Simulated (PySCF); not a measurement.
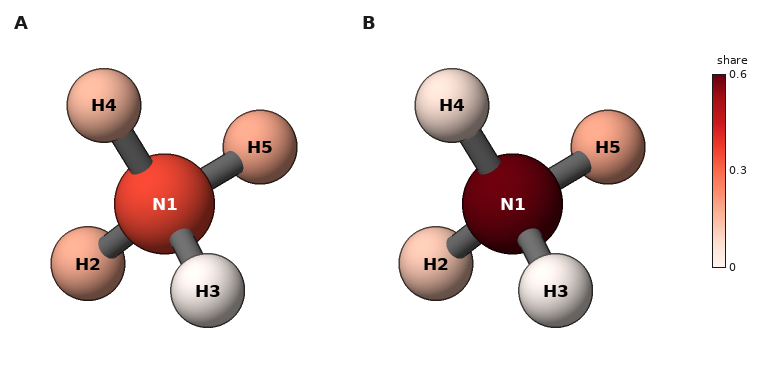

Each panel colours the atoms by their Löwdin share in one orbital (up to four of the largest shares; other atoms are shown as zero). The species has charge +1 and is a spin singlet. Geometry: a distorted geometry made from a computed GFN2-xTB structure, not a minimum. Computed with B3LYP/def2-SVPD (PySCF 2.14.0).

> The panels show the HOMO, LUMO, in some order. Which is which?

A: LUMO, −6.37 eV; N1 0.35, H5 0.18, H2 0.17, H4 0.15
B: HOMO, −21.78 eV; N1 0.59, H5 0.18, H2 0.12, H4 0.06

Timing: the TDDFT B3LYP/def2-SVPD run behind this (5 atoms in its input) needed 1.6 s of wall time on one thread (processor not recorded).
